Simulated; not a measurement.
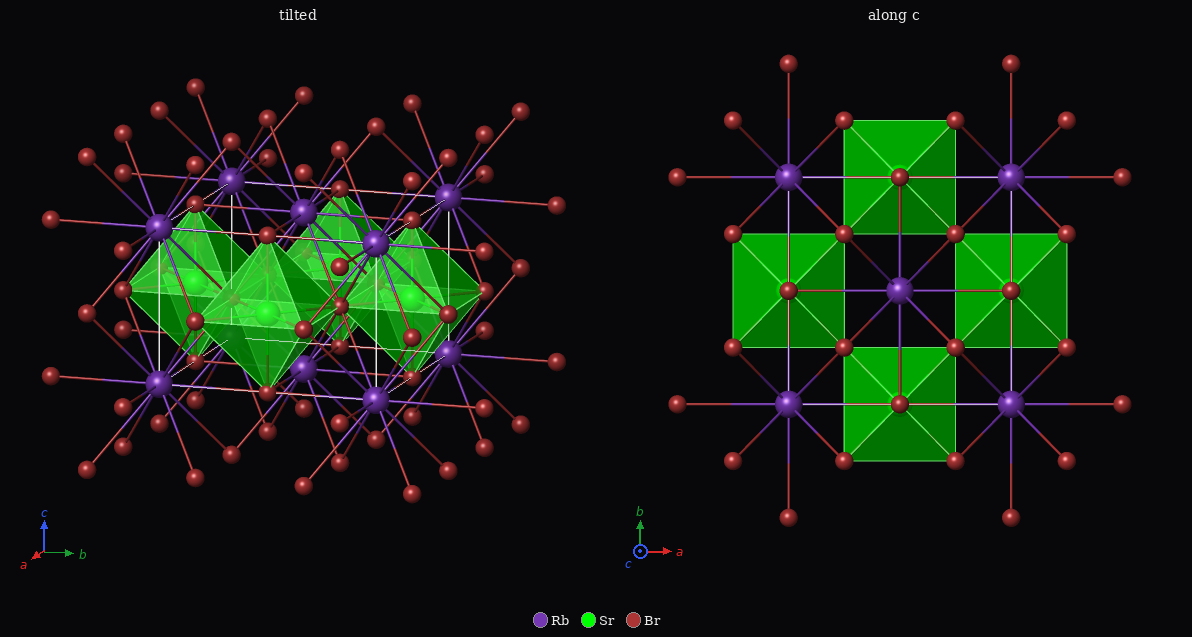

A polyhedral rendering, viewed slightly off an axis and along the c axis. The frame is the conventional unit cell; atoms at its boundary are shown with their periodic copies. Some neighbours outside the box are added.

RbSrBr₃, space group Cmmm (No. 65), a = 8.325 Å, b = 8.493 Å, c = 5.946 Å, α = 90.00°, β = 90.00°, γ = 90.00°. Origin of the cell: a structure type filled with these elements by a generator (whether the compound takes this form wasn't checked). The cell was then strained or its atoms displaced on purpose. It went into a calculation with the program.

This one geometry was computed with an electronic-structure code (DFT, plane waves, PAW) at three levels of theory: r2SCAN, HSE06 and PBE. It was relaxed with r2SCAN and then strained.

Q: How does the band gap change with the level of theory?

A: PBE: a gap of 3.91 eV, indirect; r2SCAN: a gap of 4.59 eV, indirect; HSE06: a gap of 5.04 eV, indirect.

Q: Collect the results in a table.

A:
| level | cutoff (eV) | k-mesh of the run's cell | gap (eV) | pressure (GPa) |
| --- | --- | --- | --- | --- |
| r2SCAN | 500 | 4×4×4 | 4.59 | 0.0 |
| HSE06 | 420 | 4×4×4 | 5.04 | 0.2 |
| PBE | 420 | 4×4×4 | 3.91 | 0.5 |

Gaps are taken on the k-mesh, the band path or extra points of each run.

Wall times with 5 atoms in the input: PBE single point, 8.5 s; r2SCAN single point, 19 s; HSE06 single point, 8.9 min. They ran on 2 threads (processor not recorded). This isn't a like-for-like benchmark. The program was a development build.
